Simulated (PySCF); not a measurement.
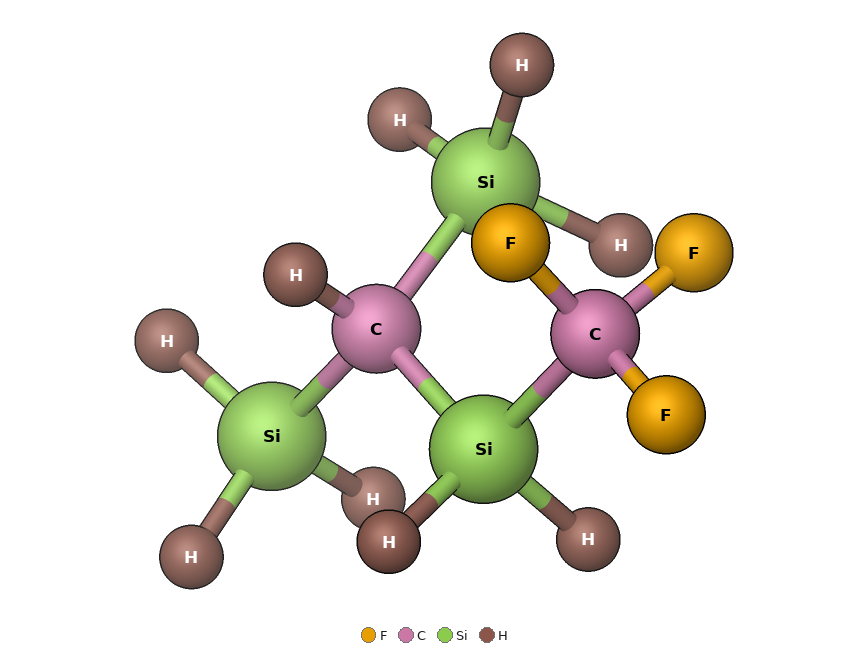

The picture shows a molecular structure as a ball-and-stick model. Every bond is drawn as one stick, whatever its order.

Description:

It has 17 atoms: 2 carbon, 9 hydrogen, 3 fluorine and 3 silicon (C₂H₉F₃Si₃). As SMILES it reads `FC(F)(F)[SiH2]C([SiH3])[SiH3]`. It has no ring. Among its groups: C–F bond, Si–H bond. This geometry has C1 symmetry. Coordination: 2 C tetrahedral; 3 Si tetrahedral.

The parts below concern this one geometry. Atoms keep their numbers from picture to picture. The computed structure is the end point of a PBE0-D3(BJ)/def2-SVP optimisation. No frequency run is at hand to confirm it as a minimum.

### NMR shielding

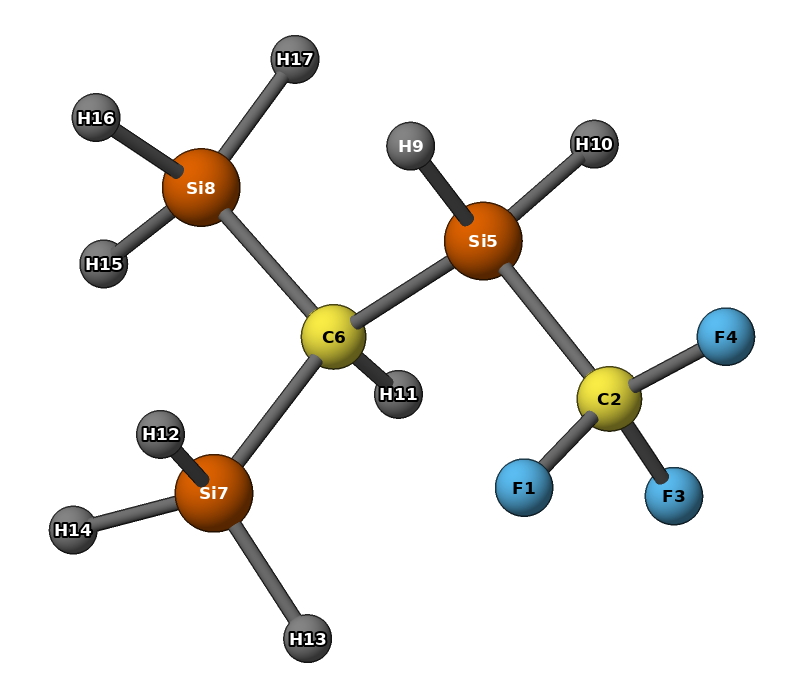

The questions are on isotropic NMR shieldings of the H atoms. No frequency run is at hand to confirm it as a minimum. Properties computed with GIAO PBE0/pcSseg-1 NMR shielding, non-relativistic, IEF-PCM cyclohexane (PySCF 2.14.0).

> Which H atom is the most shielded (lowest chemical shift)?

H11 (31.65 ppm).

> Which H atom is the least shielded (highest chemical shift)?

H10 (26.90 ppm).

> How wide is the range of H shifts?

4.75 ppm.

List the isotropic NMR shieldings of the H atoms.

```csv
atom,σ (ppm)
H9,27.08
H10,26.90
H11,31.65
H12,27.26
H13,26.95
H14,27.26
H15,27.10
H16,27.35
H17,27.14
```

### Excitation

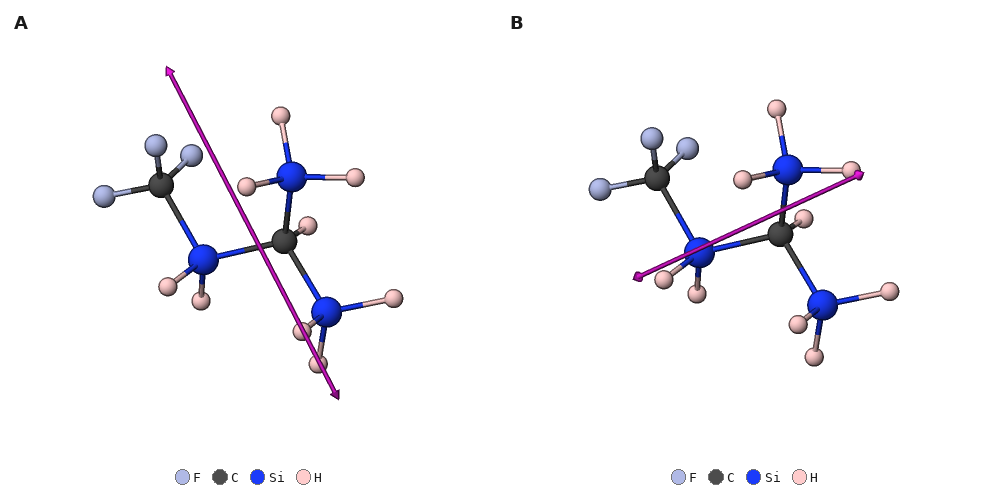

The double arrows show the directions of two transition dipoles from the ground state (lengths mean nothing). No frequency run is at hand to confirm it as a minimum. Level of theory: TDDFT PBE0/def2-SVPD, vertical, gas phase, core orbitals frozen in the response (PySCF 2.14.0).

> One belongs to singlet state 1 and one to singlet state 2. Which is which?

A: state 1, 7.52 eV (165 nm), oscillator strength 0.015, mainly HOMO → LUMO (weight 0.97).
B: state 2, 7.67 eV (162 nm), oscillator strength 0.033, mainly HOMO−1 → LUMO (weight 0.78).

### Polarisability

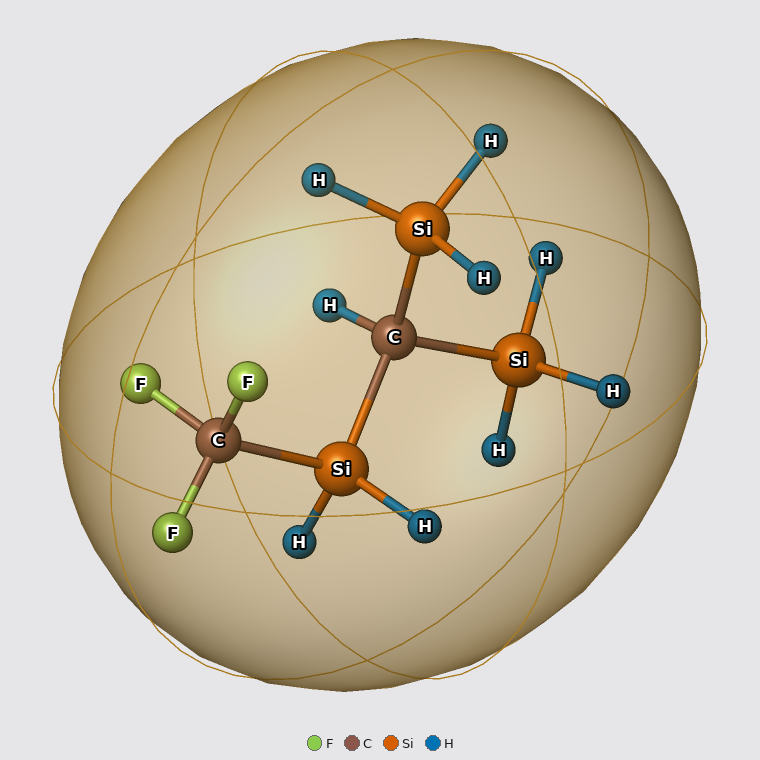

The ellipsoid shows the static dipole polarisability: its half-axes are proportional to the principal values. No frequency run is at hand to confirm it as a minimum. Computed with PBE0/def2-SVPD (PySCF 2.14.0).

> How large and how anisotropic is the polarisability?

Principal values 92.3, 112.3, 120.5 bohr³; mean 108.4 bohr³ (16.06 Å³); anisotropy 25.1 bohr³, so the longest axis is 1.30 times the shortest.

Wall times with 17 atoms in the input: PBE0/pcSseg-1 NMR shielding, 60 s; PBE0-D3(BJ)/def2-SVP geometry optimisation, 4.6 min; TDDFT PBE0/def2-SVPD, 12 min. They ran on one thread of Arm Neoverse N1. The times give a sense of scale, and aren't a controlled comparison. The hosts were shared with other jobs.
